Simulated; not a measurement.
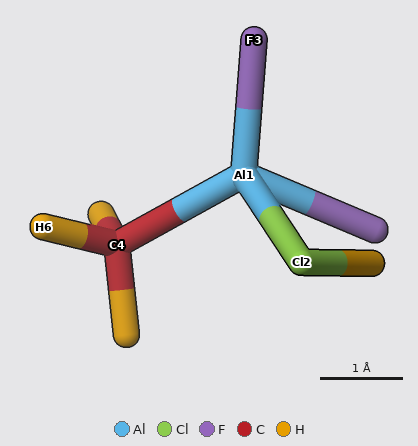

*The starting structure (stick view, seen at a tilt; atoms are numbered from 1 in the order of the input). Sticks mark near contacts.*

**Molecular dynamics of CH4AlClF2 (part 1 of 3)**

CH4AlClF2, computed with RKS PBE-D4/def2-SVP.

It belongs to a series of runs on one base structure; here: dynamics from the highest image of the converged band. Figures and captions count atoms from 1; the log counts them from 0 in places.

### Log
```
Engine: dft, aarch64-unknown-linux-gnu
Functional definition: PBE
  parameter kappa = 0.804
  parameter beta = 0.06672455060314922
  exchange = pbe_x(kappa = kappa, mu = beta*pi^2/3)
  correlation = pbe_c(beta = beta)
1074 factors; their error is unknown
mean field evaluation 1: about -25623.1590 eV, gradient 7.0e1 eV
mean field evaluation 2: about -25599.8155 eV, gradient 1.3e2 eV
mean field evaluation 4: about -25633.4403 eV, gradient 8.7e0 eV
mean field evaluation 8: about -25633.6120 eV, gradient 3.2e-1 eV
mean field evaluation 16: about -25633.5542 eV, gradient 3.7e-4 eV
mean field -25633.55421949 eV, -942.0157425190 hartree, gradient 1.3e-5 eV, S^2 0.000000; 0 other end points of the search recorded, 0 dependent functions left out
the calculation of the forces begins
reference -25633.55425896 eV, -942.0157439697 hartree; 29, 29 occupied and 69, 69 virtual orbitals, 1074 factors
md step     0: t =     0.00 fs  T =   100.0 K  F+E_penalty+E_count = -25633.72276496 eV  E_kin = 0.090482 eV  conserved = -25633.63228296 eV  (28 SCF iters)
these checks for a lower state are left out or cut short: starts, cluster_reference, orbital_swaps, neighbouring_geometries, increment
1074 factors; their error is unknown
mean field -25633.55177742 eV, -942.0156527746 hartree, gradient 2.6e-5 eV, S^2 0.000000; 0 other end points of the search recorded, 0 dependent functions left out
the calculation of the forces begins
reference -25633.55181688 eV, -942.0156542250 hartree; 29, 29 occupied and 69, 69 virtual orbitals, 1074 factors
md step     1: t =     0.50 fs  T =    97.3 K  F+E_penalty+E_count = -25633.72028962 eV  E_kin = 0.088066 eV  conserved = -25633.63222366 eV  (30 SCF iters)
[... from here on the SCF iterations and repeated set-up lines of each step are left out, up to the last step ...]
md step     2: t =     1.00 fs  T =    90.4 K  F+E_penalty+E_count = -25633.71393191 eV  E_kin = 0.081827 eV  conserved = -25633.63210527 eV  (30 SCF iters)
md step     3: t =     1.50 fs  T =    81.3 K  F+E_penalty+E_count = -25633.70549935 eV  E_kin = 0.073533 eV  conserved = -25633.63196657 eV  (30 SCF iters)
md step     4: t =     2.00 fs  T =    72.2 K  F+E_penalty+E_count = -25633.69714739 eV  E_kin = 0.065302 eV  conserved = -25633.63184520 eV  (30 SCF iters)
md step     5: t =     2.50 fs  T =    65.2 K  F+E_penalty+E_count = -25633.69077983 eV  E_kin = 0.059010 eV  conserved = -25633.63176989 eV  (30 SCF iters)
md step     6: t =     3.00 fs  T =    61.7 K  F+E_penalty+E_count = -25633.68758601 eV  E_kin = 0.055830 eV  conserved = -25633.63175597 eV  (30 SCF iters)
md step     7: t =     3.50 fs  T =    61.9 K  F+E_penalty+E_count = -25633.68778826 eV  E_kin = 0.055984 eV  conserved = -25633.63180453 eV  (31 SCF iters)
md step     8: t =     4.00 fs  T =    64.9 K  F+E_penalty+E_count = -25633.69062265 eV  E_kin = 0.058720 eV  conserved = -25633.63190284 eV  (30 SCF iters)
md step     9: t =     4.50 fs  T =    69.1 K  F+E_penalty+E_count = -25633.69454540 eV  E_kin = 0.062519 eV  conserved = -25633.63202618 eV  (30 SCF iters)
md step    10: t =     5.00 fs  T =    72.4 K  F+E_penalty+E_count = -25633.69763208 eV  E_kin = 0.065491 eV  conserved = -25633.63214149 eV  (30 SCF iters)
md step    11: t =     5.50 fs  T =    72.8 K  F+E_penalty+E_count = -25633.69810889 eV  E_kin = 0.065896 eV  conserved = -25633.63221291 eV  (30 SCF iters)
md step    12: t =     6.00 fs  T =    69.3 K  F+E_penalty+E_count = -25633.69491725 eV  E_kin = 0.062706 eV  conserved = -25633.63221131 eV  (30 SCF iters)
md step    13: t =     6.50 fs  T =    61.9 K  F+E_penalty+E_count = -25633.68815947 eV  E_kin = 0.056033 eV  conserved = -25633.63212615 eV  (30 SCF iters)
md step    14: t =     7.00 fs  T =    52.2 K  F+E_penalty+E_count = -25633.67923727 eV  E_kin = 0.047260 eV  conserved = -25633.63197694 eV  (30 SCF iters)
md step    15: t =     7.50 fs  T =    42.8 K  F+E_penalty+E_count = -25633.67052572 eV  E_kin = 0.038712 eV  conserved = -25633.63181359 eV  (30 SCF iters)
md step    16: t =     8.00 fs  T =    36.3 K  F+E_penalty+E_count = -25633.66458783 eV  E_kin = 0.032887 eV  conserved = -25633.63170039 eV  (23 SCF iters)
md step    17: t =     8.50 fs  T =    34.8 K  F+E_penalty+E_count = -25633.66318496 eV  E_kin = 0.031498 eV  conserved = -25633.63168656 eV  (23 SCF iters)
md step    18: t =     9.00 fs  T =    38.4 K  F+E_penalty+E_count = -25633.66653006 eV  E_kin = 0.034751 eV  conserved = -25633.63177946 eV  (23 SCF iters)
md step    19: t =     9.50 fs  T =    45.6 K  F+E_penalty+E_count = -25633.67317751 eV  E_kin = 0.041238 eV  conserved = -25633.63193996 eV  (29 SCF iters)
md step    20: t =    10.00 fs  T =    53.6 K  F+E_penalty+E_count = -25633.68061890 eV  E_kin = 0.048516 eV  conserved = -25633.63210319 eV  (30 SCF iters)
md step    21: t =    10.50 fs  T =    59.8 K  F+E_penalty+E_count = -25633.68627619 eV  E_kin = 0.054066 eV  conserved = -25633.63221002 eV  (30 SCF iters)
md step    22: t =    11.00 fs  T =    62.1 K  F+E_penalty+E_count = -25633.68841757 eV  E_kin = 0.056187 eV  conserved = -25633.63223089 eV  (30 SCF iters)
md step    23: t =    11.50 fs  T =    60.2 K  F+E_penalty+E_count = -25633.68663824 eV  E_kin = 0.054468 eV  conserved = -25633.63217010 eV  (30 SCF iters)
md step    24: t =    12.00 fs  T =    55.0 K  F+E_penalty+E_count = -25633.68181832 eV  E_kin = 0.049762 eV  conserved = -25633.63205663 eV  (30 SCF iters)
md step    25: t =    12.50 fs  T =    48.4 K  F+E_penalty+E_count = -25633.67568806 eV  E_kin = 0.043759 eV  conserved = -25633.63192943 eV  (30 SCF iters)
md step    26: t =    13.00 fs  T =    42.4 K  F+E_penalty+E_count = -25633.67022226 eV  E_kin = 0.038398 eV  conserved = -25633.63182446 eV  (30 SCF iters)
md step    27: t =    13.50 fs  T =    39.0 K  F+E_penalty+E_count = -25633.66706697 eV  E_kin = 0.035300 eV  conserved = -25633.63176707 eV  (30 SCF iters)
md step    28: t =    14.00 fs  T =    39.1 K  F+E_penalty+E_count = -25633.66712944 eV  E_kin = 0.035361 eV  conserved = -25633.63176851 eV  (30 SCF iters)
md step    29: t =    14.50 fs  T =    42.6 K  F+E_penalty+E_count = -25633.67039004 eV  E_kin = 0.038564 eV  conserved = -25633.63182642 eV  (30 SCF iters)
md step    30: t =    15.00 fs  T =    48.6 K  F+E_penalty+E_count = -25633.67593704 eV  E_kin = 0.044011 eV  conserved = -25633.63192652 eV  (30 SCF iters)
md step    31: t =    15.50 fs  T =    55.4 K  F+E_penalty+E_count = -25633.68219660 eV  E_kin = 0.050151 eV  conserved = -25633.63204549 eV  (30 SCF iters)
md step    32: t =    16.00 fs  T =    61.0 K  F+E_penalty+E_count = -25633.68731469 eV  E_kin = 0.055162 eV  conserved = -25633.63215270 eV  (30 SCF iters)
md step    33: t =    16.50 fs  T =    63.5 K  F+E_penalty+E_count = -25633.68964326 eV  E_kin = 0.057427 eV  conserved = -25633.63221635 eV  (30 SCF iters)
md step    34: t =    17.00 fs  T =    61.9 K  F+E_penalty+E_count = -25633.68824468 eV  E_kin = 0.056034 eV  conserved = -25633.63221031 eV  (29 SCF iters)
md step    35: t =    17.50 fs  T =    56.5 K  F+E_penalty+E_count = -25633.68328774 eV  E_kin = 0.051162 eV  conserved = -25633.63212602 eV  (30 SCF iters)
md step    36: t =    18.00 fs  T =    48.8 K  F+E_penalty+E_count = -25633.67615819 eV  E_kin = 0.044176 eV  conserved = -25633.63198265 eV  (30 SCF iters)
md step    37: t =    18.50 fs  T =    41.2 K  F+E_penalty+E_count = -25633.66913530 eV  E_kin = 0.037307 eV  conserved = -25633.63182825 eV  (30 SCF iters)
md step    38: t =    19.00 fs  T =    36.4 K  F+E_penalty+E_count = -25633.66463456 eV  E_kin = 0.032910 eV  conserved = -25633.63172462 eV  (30 SCF iters)
md step    39: t =    19.50 fs  T =    36.0 K  F+E_penalty+E_count = -25633.66426222 eV  E_kin = 0.032544 eV  conserved = -25633.63171792 eV  (28 SCF iters)
md step    40: t =    20.00 fs  T =    40.1 K  F+E_penalty+E_count = -25633.66811736 eV  E_kin = 0.036304 eV  conserved = -25633.63181318 eV  (30 SCF iters)
md step    41: t =    20.50 fs  T =    47.2 K  F+E_penalty+E_count = -25633.67472009 eV  E_kin = 0.042750 eV  conserved = -25633.63197017 eV  (30 SCF iters)
md step    42: t =    21.00 fs  T =    54.7 K  F+E_penalty+E_count = -25633.68162414 eV  E_kin = 0.049500 eV  conserved = -25633.63212457 eV  (30 SCF iters)
md step    43: t =    21.50 fs  T =    59.9 K  F+E_penalty+E_count = -25633.68640054 eV  E_kin = 0.054181 eV  conserved = -25633.63221955 eV  (30 SCF iters)
md step    44: t =    22.00 fs  T =    61.1 K  F+E_penalty+E_count = -25633.68751927 eV  E_kin = 0.055291 eV  conserved = -25633.63222846 eV  (30 SCF iters)
md step    45: t =    22.50 fs  T =    58.2 K  F+E_penalty+E_count = -25633.68478143 eV  E_kin = 0.052623 eV  conserved = -25633.63215861 eV  (30 SCF iters)
md step    46: t =    23.00 fs  T =    52.1 K  F+E_penalty+E_count = -25633.67922606 eV  E_kin = 0.047185 eV  conserved = -25633.63204137 eV  (30 SCF iters)
md step    47: t =    23.50 fs  T =    45.0 K  F+E_penalty+E_count = -25633.67265646 eV  E_kin = 0.040740 eV  conserved = -25633.63191639 eV  (30 SCF iters)
md step    48: t =    24.00 fs  T =    38.9 K  F+E_penalty+E_count = -25633.66702275 eV  E_kin = 0.035204 eV  conserved = -25633.63181833 eV  (30 SCF iters)
md step    49: t =    24.50 fs  T =    35.5 K  F+E_penalty+E_count = -25633.66387015 eV  E_kin = 0.032101 eV  conserved = -25633.63176931 eV  (23 SCF iters)
md step    50: t =    25.00 fs  T =    35.6 K  F+E_penalty+E_count = -25633.66397809 eV  E_kin = 0.032201 eV  conserved = -25633.63177698 eV  (22 SCF iters)
md step    51: t =    25.50 fs  T =    39.1 K  F+E_penalty+E_count = -25633.66722877 eV  E_kin = 0.035393 eV  conserved = -25633.63183625 eV  (23 SCF iters)
md step    52: t =    26.00 fs  T =    45.0 K  F+E_penalty+E_count = -25633.67268401 eV  E_kin = 0.040752 eV  conserved = -25633.63193223 eV  (30 SCF iters)
md step    53: t =    26.50 fs  T =    51.7 K  F+E_penalty+E_count = -25633.67882698 eV  E_kin = 0.046784 eV  conserved = -25633.63204256 eV  (30 SCF iters)
md step    54: t =    27.00 fs  T =    57.2 K  F+E_penalty+E_count = -25633.68392754 eV  E_kin = 0.051788 eV  conserved = -25633.63213957 eV  (30 SCF iters)
md step    55: t =    27.50 fs  T =    60.0 K  F+E_penalty+E_count = -25633.68648909 eV  E_kin = 0.054295 eV  conserved = -25633.63219406 eV  (30 SCF iters)
md step    56: t =    28.00 fs  T =    59.2 K  F+E_penalty+E_count = -25633.68570889 eV  E_kin = 0.053526 eV  conserved = -25633.63218278 eV  (30 SCF iters)
md step    57: t =    28.50 fs  T =    55.0 K  F+E_penalty+E_count = -25633.68182871 eV  E_kin = 0.049729 eV  conserved = -25633.63209958 eV  (30 SCF iters)
md step    58: t =    29.00 fs  T =    48.9 K  F+E_penalty+E_count = -25633.67620660 eV  E_kin = 0.044241 eV  conserved = -25633.63196530 eV  (30 SCF iters)
md step    59: t =    29.50 fs  T =    43.3 K  F+E_penalty+E_count = -25633.67097028 eV  E_kin = 0.039143 eV  conserved = -25633.63182761 eV  (28 SCF iters)
md step    60: t =    30.00 fs  T =    40.4 K  F+E_penalty+E_count = -25633.66827041 eV  E_kin = 0.036526 eV  conserved = -25633.63174435 eV  (30 SCF iters)
md step    61: t =    30.50 fs  T =    41.6 K  F+E_penalty+E_count = -25633.66939598 eV  E_kin = 0.037641 eV  conserved = -25633.63175511 eV  (22 SCF iters)
md step    62: t =    31.00 fs  T =    46.8 K  F+E_penalty+E_count = -25633.67417777 eV  E_kin = 0.042320 eV  conserved = -25633.63185808 eV  (31 SCF iters)
md step    63: t =    31.50 fs  T =    54.2 K  F+E_penalty+E_count = -25633.68101924 eV  E_kin = 0.049010 eV  conserved = -25633.63200961 eV  (31 SCF iters)
md step    64: t =    32.00 fs  T =    61.2 K  F+E_penalty+E_count = -25633.68756125 eV  E_kin = 0.055414 eV  conserved = -25633.63214693 eV  (31 SCF iters)
md step    65: t =    32.50 fs  T =    65.7 K  F+E_penalty+E_count = -25633.69163915 eV  E_kin = 0.059420 eV  conserved = -25633.63221953 eV  (30 SCF iters)
md step    66: t =    33.00 fs  T =    66.2 K  F+E_penalty+E_count = -25633.69206839 eV  E_kin = 0.059860 eV  conserved = -25633.63220870 eV  (29 SCF iters)
md step    67: t =    33.50 fs  T =    62.8 K  F+E_penalty+E_count = -25633.68895304 eV  E_kin = 0.056824 eV  conserved = -25633.63212878 eV  (31 SCF iters)
md step    68: t =    34.00 fs  T =    56.9 K  F+E_penalty+E_count = -25633.68348532 eV  E_kin = 0.051471 eV  conserved = -25633.63201444 eV  (30 SCF iters)
md step    69: t =    34.50 fs  T =    50.3 K  F+E_penalty+E_count = -25633.67741953 eV  E_kin = 0.045515 eV  conserved = -25633.63190431 eV  (31 SCF iters)
md step    70: t =    35.00 fs  T =    44.9 K  F+E_penalty+E_count = -25633.67247192 eV  E_kin = 0.040644 eV  conserved = -25633.63182764 eV  (31 SCF iters)
md step    71: t =    35.50 fs  T =    42.1 K  F+E_penalty+E_count = -25633.66985006 eV  E_kin = 0.038051 eV  conserved = -25633.63179949 eV  (22 SCF iters)
md step    72: t =    36.00 fs  T =    42.2 K  F+E_penalty+E_count = -25633.67000367 eV  E_kin = 0.038183 eV  conserved = -25633.63182092 eV  (23 SCF iters)
md step    73: t =    36.50 fs  T =    45.0 K  F+E_penalty+E_count = -25633.67259639 eV  E_kin = 0.040713 eV  conserved = -25633.63188304 eV  (23 SCF iters)
md step    74: t =    37.00 fs  T =    49.4 K  F+E_penalty+E_count = -25633.67664469 eV  E_kin = 0.044674 eV  conserved = -25633.63197038 eV  (31 SCF iters)
md step    75: t =    37.50 fs  T =    53.8 K  F+E_penalty+E_count = -25633.68077026 eV  E_kin = 0.048708 eV  conserved = -25633.63206258 eV  (30 SCF iters)
md step    76: t =    38.00 fs  T =    56.8 K  F+E_penalty+E_count = -25633.68353319 eV  E_kin = 0.051397 eV  conserved = -25633.63213600 eV  (30 SCF iters)
md step    77: t =    38.50 fs  T =    57.1 K  F+E_penalty+E_count = -25633.68381608 eV  E_kin = 0.051650 eV  conserved = -25633.63216628 eV  (30 SCF iters)
md step    78: t =    39.00 fs  T =    54.2 K  F+E_penalty+E_count = -25633.68120280 eV  E_kin = 0.049067 eV  conserved = -25633.63213623 eV  (30 SCF iters)
md step    79: t =    39.50 fs  T =    48.8 K  F+E_penalty+E_count = -25633.67623132 eV  E_kin = 0.044185 eV  conserved = -25633.63204600 eV  (28 SCF iters)
md step    80: t =    40.00 fs  T =    42.5 K  F+E_penalty+E_count = -25633.67036721 eV  E_kin = 0.038446 eV  conserved = -25633.63192072 eV  (31 SCF iters)
md step    81: t =    40.50 fs  T =    37.3 K  F+E_penalty+E_count = -25633.66559446 eV  E_kin = 0.033788 eV  conserved = -25633.63180678 eV  (31 SCF iters)
md step    82: t =    41.00 fs  T =    35.3 K  F+E_penalty+E_count = -25633.66369369 eV  E_kin = 0.031940 eV  conserved = -25633.63175332 eV  (23 SCF iters)
md step    83: t =    41.50 fs  T =    37.3 K  F+E_penalty+E_count = -25633.66549517 eV  E_kin = 0.033709 eV  conserved = -25633.63178617 eV  (23 SCF iters)
md step    84: t =    42.00 fs  T =    42.7 K  F+E_penalty+E_count = -25633.67049129 eV  E_kin = 0.038599 eV  conserved = -25633.63189198 eV  (23 SCF iters)
md step    85: t =    42.50 fs  T =    49.8 K  F+E_penalty+E_count = -25633.67704224 eV  E_kin = 0.045018 eV  conserved = -25633.63202435 eV  (29 SCF iters)
md step    86: t =    43.00 fs  T =    56.3 K  F+E_penalty+E_count = -25633.68308194 eV  E_kin = 0.050954 eV  conserved = -25633.63212840 eV  (30 SCF iters)
md step    87: t =    43.50 fs  T =    60.6 K  F+E_penalty+E_count = -25633.68695945 eV  E_kin = 0.054792 eV  conserved = -25633.63216712 eV  (30 SCF iters)
md step    88: t =    44.00 fs  T =    61.8 K  F+E_penalty+E_count = -25633.68801841 eV  E_kin = 0.055884 eV  conserved = -25633.63213461 eV  (30 SCF iters)
md step    89: t =    44.50 fs  T =    60.4 K  F+E_penalty+E_count = -25633.68670648 eV  E_kin = 0.054654 eV  conserved = -25633.63205222 eV  (30 SCF iters)
md step    90: t =    45.00 fs  T =    57.8 K  F+E_penalty+E_count = -25633.68425982 eV  E_kin = 0.052305 eV  conserved = -25633.63195504 eV  (30 SCF iters)
md step    91: t =    45.50 fs  T =    55.6 K  F+E_penalty+E_count = -25633.68216983 eV  E_kin = 0.050294 eV  conserved = -25633.63187568 eV  (31 SCF iters)
md step    92: t =    46.00 fs  T =    55.1 K  F+E_penalty+E_count = -25633.68167204 eV  E_kin = 0.049838 eV  conserved = -25633.63183420 eV  (31 SCF iters)
md step    93: t =    46.50 fs  T =    57.0 K  F+E_penalty+E_count = -25633.68341730 eV  E_kin = 0.051580 eV  conserved = -25633.63183689 eV  (30 SCF iters)
md step    94: t =    47.00 fs  T =    61.3 K  F+E_penalty+E_count = -25633.68736603 eV  E_kin = 0.055488 eV  conserved = -25633.63187798 eV  (30 SCF iters)
md step    95: t =    47.50 fs  T =    67.3 K  F+E_penalty+E_count = -25633.69286684 eV  E_kin = 0.060921 eV  conserved = -25633.63194567 eV  (30 SCF iters)
md step    96: t =    48.00 fs  T =    73.8 K  F+E_penalty+E_count = -25633.69884352 eV  E_kin = 0.066818 eV  conserved = -25633.63202529 eV  (30 SCF iters)
md step    97: t =    48.50 fs  T =    79.5 K  F+E_penalty+E_count = -25633.70403895 eV  E_kin = 0.071940 eV  conserved = -25633.63209939 eV  (30 SCF iters)
md step    98: t =    49.00 fs  T =    83.1 K  F+E_penalty+E_count = -25633.70729802 eV  E_kin = 0.075149 eV  conserved = -25633.63214925 eV  (29 SCF iters)
md step    99: t =    49.50 fs  T =    83.7 K  F+E_penalty+E_count = -25633.70787012 eV  E_kin = 0.075713 eV  conserved = -25633.63215702 eV  (28 SCF iters)
md step   100: t =    50.00 fs  T =    81.3 K  F+E_penalty+E_count = -25633.70568201 eV  E_kin = 0.073569 eV  conserved = -25633.63211312 eV  (30 SCF iters)
md step   101: t =    50.50 fs  T =    76.8 K  F+E_penalty+E_count = -25633.70147264 eV  E_kin = 0.069448 eV  conserved = -25633.63202422 eV  (30 SCF iters)
md step   102: t =    51.00 fs  T =    71.6 K  F+E_penalty+E_count = -25633.69666758 eV  E_kin = 0.064750 eV  conserved = -25633.63191780 eV  (30 SCF iters)
md step   103: t =    51.50 fs  T =    67.5 K  F+E_penalty+E_count = -25633.69294009 eV  E_kin = 0.061105 eV  conserved = -25633.63183531 eV  (30 SCF iters)
md step   104: t =    52.00 fs  T =    66.0 K  F+E_penalty+E_count = -25633.69157216 eV  E_kin = 0.059758 eV  conserved = -25633.63181375 eV  (30 SCF iters)
md step   105: t =    52.50 fs  T =    67.4 K  F+E_penalty+E_count = -25633.69289478 eV  E_kin = 0.061029 eV  conserved = -25633.63186547 eV  (30 SCF iters)
md step   106: t =    53.00 fs  T =    70.9 K  F+E_penalty+E_count = -25633.69611042 eV  E_kin = 0.064142 eV  conserved = -25633.63196830 eV  (30 SCF iters)
md step   107: t =    53.50 fs  T =    74.7 K  F+E_penalty+E_count = -25633.69962754 eV  E_kin = 0.067550 eV  conserved = -25633.63207738 eV  (30 SCF iters)
md step   108: t =    54.00 fs  T =    76.9 K  F+E_penalty+E_count = -25633.70174683 eV  E_kin = 0.069600 eV  conserved = -25633.63214725 eV  (29 SCF iters)
md step   109: t =    54.50 fs  T =    76.5 K  F+E_penalty+E_count = -25633.70135927 eV  E_kin = 0.069206 eV  conserved = -25633.63215310 eV  (30 SCF iters)
md step   110: t =    55.00 fs  T =    73.2 K  F+E_penalty+E_count = -25633.69833485 eV  E_kin = 0.066236 eV  conserved = -25633.63209916 eV  (30 SCF iters)
md step   111: t =    55.50 fs  T =    67.9 K  F+E_penalty+E_count = -25633.69347113 eV  E_kin = 0.061459 eV  conserved = -25633.63201212 eV  (29 SCF iters)
md step   112: t =    56.00 fs  T =    62.1 K  F+E_penalty+E_count = -25633.68809304 eV  E_kin = 0.056167 eV  conserved = -25633.63192617 eV  (30 SCF iters)
md step   113: t =    56.50 fs  T =    57.1 K  F+E_penalty+E_count = -25633.68352844 eV  E_kin = 0.051660 eV  conserved = -25633.63186809 eV  (30 SCF iters)
md step   114: t =    57.00 fs  T =    54.0 K  F+E_penalty+E_count = -25633.68068715 eV  E_kin = 0.048838 eV  conserved = -25633.63184936 eV  (30 SCF iters)
```

Cost: the PBE-D4/def2-SVP dynamics run behind this (9 atoms in its input) needed 5.5 min (wall time) on 2 threads of Arm Neoverse V1, with a peak memory of 0.13 GiB. The command was `dft run input.yaml --threads 2 --pin off --max-ram 3072MiB --backend cpu --events-out ev --progress --plain --runs-dir out`. The host was shared, so the time is rough. The program was a development build.
